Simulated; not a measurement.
# H₂ on a two-dimensional sheet of MgO of the honeycomb type: a line through an energy map, part 2 of 2

One line of a two-coordinate grid on H₂ on a two-dimensional sheet of MgO of the honeycomb type (8 atoms of substrate and one adsorbate in a 2 × 2 cell): height of the H2 axis above the plane of Mg1 is varied, at distance H9-H10 = 0.650 Å.

DFT PBE+D3(BJ), scalar-relativistic, plane waves, PAW. Earlier steps stand in the parts before.

**6. Point (0.650 Å, 2.60 Å)**

input.yaml

```yaml
crystal:
  lattice:
    - [6.5890342344, 0.0, 0.0]
    - [-3.2945171172, 5.7062710334, 0.0]
    - [0.0, 0.0, 18.0]
  atoms:
    - { symbol: Mg, position: [0.1666666667, 0.3333333333, 0.2222222222] }
    - { symbol: Mg, position: [0.1666666667, 0.8333333333, 0.2222222222] }
    - { symbol: Mg, position: [0.6666666667, 0.3333333333, 0.2222222222] }
    - { symbol: Mg, position: [0.6666666667, 0.8333333333, 0.2222222222] }
    - { symbol: O, position: [0.3333333333, 0.1666666667, 0.2222222222] }
    - { symbol: O, position: [0.3333333333, 0.6666666667, 0.2222222222] }
    - { symbol: O, position: [0.8333333333, 0.1666666667, 0.2222222222] }
    - { symbol: O, position: [0.8333333333, 0.6666666667, 0.2222222222] }
    - { symbol: H, position: [0.7993248394, 0.799323912, 0.3666666667] }
    - { symbol: H, position: [0.7006751606, 0.700676088, 0.3666666667] }
basis:
  ecutwfc: 420
kpoints:
  mp_grid: { grid: [6, 6, 1] }
hamiltonian:
  xc: pbe
  pseudopotentials: { kind: paw, paw: { folder: soft_1 } }
  dispersion: d3bj
scf:
  occupations: { method: gaussian, width: 0.05 }
output:
  forces: true
  eigenvalues: true
efield:
  axis: 3
  dipole_correction: true
  ramp_width: 0.04
```

Launch:

```bash
dft run input.yaml --threads 1 --pin off --max-ram 3072MiB --backend cpu --events-out ev --progress --plain --runs-dir out
```

What it wrote, shortened:

```text
[...]
SCF converged after 10 iterations
Free energy (F): -10005.100095 eV
[...]
E sigma→0 (E₀):  -10005.100095 eV
Fermi energy:    -2.221718 eV
Dipole field:    D = 0.004186 V/Å  (p = 0.015658 e·Å, saw-weighted, corrected)
Work function:   Φ+ = 3.6969 eV   Φ− = 3.7722 eV
Levels:          The Fermi level and band energies are counted from a zero that moves with the ramp; work functions are not
[...]
--- Forces (eV/Å), atoms counted from 1 ---
  atom   1  Mg    -0.01481043     0.00855081    -0.02810568
  atom   2  Mg    -0.01196049    -0.03099013    -0.04041966
  atom   3  Mg     0.02085799     0.02585315    -0.04041966
  atom   4  Mg     0.01477044    -0.00852772     0.00879263
  atom   5  O     -0.00633417     0.00365704     0.04003479
  atom   6  O      0.00453004    -0.00593555     0.01861936
  atom   7  O      0.00740536    -0.00095536     0.01861936
  atom   8  O      0.05887557    -0.03399183    -0.13965107
[...]
--- Band table (eV; the first three rows and the last of 13) ---
[...]
```

Wall time 10 s (1 thread of AMD EPYC 9R45 (Zen 5), shared host); peak memory 0.81 GiB.

This gives gap on the mesh 3.55 eV; ionisation potential 5.47 eV (top face), 5.55 eV (bottom face); electron affinity 1.92 eV (top face), 2.00 eV (bottom face); dipole along +c 0.016 e·Å per cell.

**7. The run at (0.650 Å, 3.00 Å)**

Edit input.yaml of step 6 so:

```diff
@@ -14,4 +14,4 @@
     - { symbol: O, position: [0.8333333333, 0.6666666667, 0.2222222222] }
-    - { symbol: H, position: [0.7993248394, 0.799323912, 0.3666666667] }
-    - { symbol: H, position: [0.7006751606, 0.700676088, 0.3666666667] }
+    - { symbol: H, position: [0.7993248394, 0.799323912, 0.3888888889] }
+    - { symbol: H, position: [0.7006751606, 0.700676088, 0.3888888889] }
 basis:
```

Launch:

```bash
dft run input.yaml --threads 1 --pin off --max-ram 3072MiB --backend cpu --events-out ev --progress --plain --runs-dir out
```

What it wrote, shortened:

```text
[...]
SCF converged after 10 iterations
Free energy (F): -10005.131563 eV
[...]
E sigma→0 (E₀):  -10005.131563 eV
Fermi energy:    -2.264814 eV
Dipole field:    D = 0.002119 V/Å  (p = 0.007924 e·Å, saw-weighted, corrected)
Work function:   Φ+ = 3.7570 eV   Φ− = 3.7951 eV
Levels:          The Fermi level and band energies are counted from a zero that moves with the ramp; work functions are not
[...]
--- Forces (eV/Å), atoms counted from 1 ---
  atom   1  Mg    -0.00795075     0.00459037    -0.01435580
  atom   2  Mg    -0.01139068    -0.01779197    -0.01243710
  atom   3  Mg     0.00971296     0.01876061    -0.01243710
  atom   4  Mg     0.01411588    -0.00814981     0.02232496
  atom   5  O     -0.00363366     0.00209789     0.02271524
  atom   6  O      0.00161225    -0.00375841     0.01014429
  atom   7  O      0.00406100     0.00048295     0.01014429
  atom   8  O      0.01809628    -0.01044789    -0.04681761
[...]
--- Band table (eV; the first three rows and the last of 13) ---
[...]
```

Wall time 11 s (1 thread of AMD EPYC 9R45 (Zen 5), shared host); peak memory 0.81 GiB.

Read from this run: gap on the mesh 3.50 eV; ionisation potential 5.51 eV (top face), 5.54 eV (bottom face); electron affinity 2.01 eV (top face), 2.05 eV (bottom face); dipole along +c 0.008 e·Å per cell.

**8. Grid point (0.650 Å, 3.60 Å)**

Edit input.yaml of step 7 so:

```diff
@@ -14,4 +14,4 @@
     - { symbol: O, position: [0.8333333333, 0.6666666667, 0.2222222222] }
-    - { symbol: H, position: [0.7993248394, 0.799323912, 0.3888888889] }
-    - { symbol: H, position: [0.7006751606, 0.700676088, 0.3888888889] }
+    - { symbol: H, position: [0.7993248394, 0.799323912, 0.4222222222] }
+    - { symbol: H, position: [0.7006751606, 0.700676088, 0.4222222222] }
 basis:
```

Launch:

```bash
dft run input.yaml --threads 1 --pin off --max-ram 3072MiB --backend cpu --events-out ev --progress --plain --runs-dir out
```

What it wrote, shortened:

```text
Warning: the atoms were moved onto the symmetric positions of the space group found under crystal.symmetry.tolerance 1.0e-5 (fractional; no operation is sought that the atoms, as they stand in a round, miss by more than twice it, and no atom is moved by as much as it), and the run uses [...]
Warning: RAYON_NUM_THREADS=1 ignored (pool sized by the plan → 1); use --threads N
[...]
Pseudopotentials: kind: paw
Pseudopotential: Mg, paw, valence charge 10, recommended cutoff 420 eV (normal), <dir>
Pseudopotential: O, paw, valence charge 6, recommended cutoff 420 eV (normal), <dir>
Pseudopotential: H, paw, valence charge 1, recommended cutoff 420 eV (normal), <dir>
Functional definition: PBE
[...]
Crystal: 10 atoms, lattice volume = 676.779 Å³
Basis set: ecut = 420 eV, 13093 PW (Γ), exchange–correlation on 90×90×250 points (8 copies of the dense FFT grid, shifted against one another)
Bands: 43, of which v1, the nominal top of the filled ones, is band 33 counted from 1 (32 counted from 0)
Symmetry: 2 space group operations
[...]
SCF iter  10: F=-10005.125031 eV  HF=-10005.125031 eV  |F-HF|=2.55e-9  |Δ(HF+E_count)|=   8.50e-8  Δρ=6.82e-7  dr2=4.33e-9  ethr=1.52e-10  p=0.002 e·Å  D=4.35e-4 V/Å  ΔV_dip=-0.01 eV  dr2_dipole=4.73e-10  V_vac-E_F(+/−)=3.81/3.82 eV  ⟨swp⟩=18.7  Hψ=3310  notcnv=0
[...]
SCF converged after 10 iterations
Free energy (F): -10005.125031 eV
[...]
E sigma→0 (E₀):  -10005.125031 eV
Fermi energy:    -2.307070 eV
Dipole field:    D = 0.000451 V/Å  (p = 0.001687 e·Å, saw-weighted, corrected)
Work function:   Φ+ = 3.8135 eV   Φ− = 3.8215 eV
Levels:          The Fermi level and band energies are counted from a zero that moves with the ramp; work functions are not
[...]
--- Forces (eV/Å), atoms counted from 1 ---
  atom   1  Mg    -0.00335170     0.00193511    -0.00421595
  atom   2  Mg    -0.00589477    -0.00743634     0.00185497
  atom   3  Mg     0.00349267     0.00882319     0.00185497
  atom   4  Mg     0.00718217    -0.00414663     0.02039462
  atom   5  O     -0.00166321     0.00096025     0.00927583
  atom   6  O      0.00006878    -0.00201911     0.00310942
  atom   7  O      0.00178299     0.00094999     0.00310942
  atom   8  O      0.00322517    -0.00186206    -0.00980344
[...]
--- Band table (eV; the first three rows and the last of 13) ---
[...]
```

It took 10 s on 1 thread of AMD EPYC 9R45 (Zen 5), shared host; peak memory 0.81 GiB.

From the log: gap on the mesh 3.44 eV; ionisation potential 5.53 eV; electron affinity 2.09 eV.

**9. What came out**

The summary covers parts 1 to 2.

| height of the H2 axis above the plane of Mg1 (Å) | step | energy (eV) | slope (eV per Å) | band gap on the k-mesh (eV) | dipole moment (e·Å) |
| --- | --- | --- | --- | --- | --- |
| 1.09 | – | 4.1 | −10.4 | 2.56 | −0.025 |
| 1.41 | 3 | 1.8 | −4.8 | 3.11 | 0.009 |
| 1.73 | 4 | 0.7 | −2.1 | 3.43 | 0.025 |
| 2.05 | 5 | 0.27 | −0.9 | 3.57 | 0.026 |
| 2.60 | 6 | 0.031 | −0.2 | 3.55 | 0.016 |
| 3.00 | 7 | 0.0 | 0.0 | 3.50 | 0.008 |
| 3.60 | 8 | 0.007 | 0.0 | 3.44 | 0.002 |

Energies count from the lowest point of the line. Rows without a step come from runs not printed here or follow by symmetry. Slopes come from the forces (and the stress, where the cell changes), not from differences of energies.

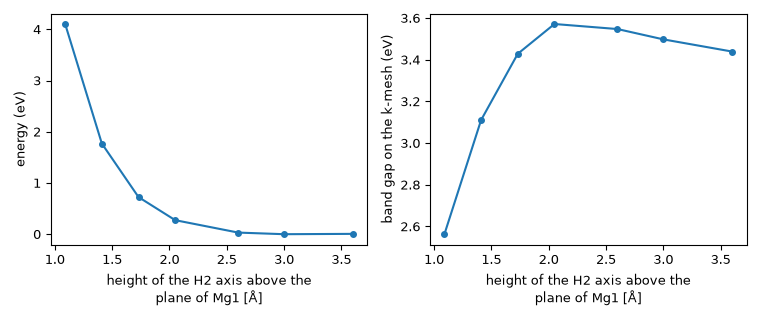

Energy and band gap on the k-mesh along the line.

**Reading.** Of the points computed the energy is lowest at 3.00 Å. The highest point computed, at 1.09 Å, lies 4.1 eV above the lowest. This is one cut through a surface in two coordinates; the map's lowest point lies off it. The gap on the mesh closes on part of the grid. The runs have no spin polarisation; an open-shell atom or a torn bond's fragment regains its moment more than about 2.3 Å from its partners, so points where that holds lie too high, by up to some tenths of an eV; an intact closed-shell molecule is not affected.

These are semilocal Kohn-Sham gaps, which aren't the measured quantity. Such gaps usually fall short of the measured ones.
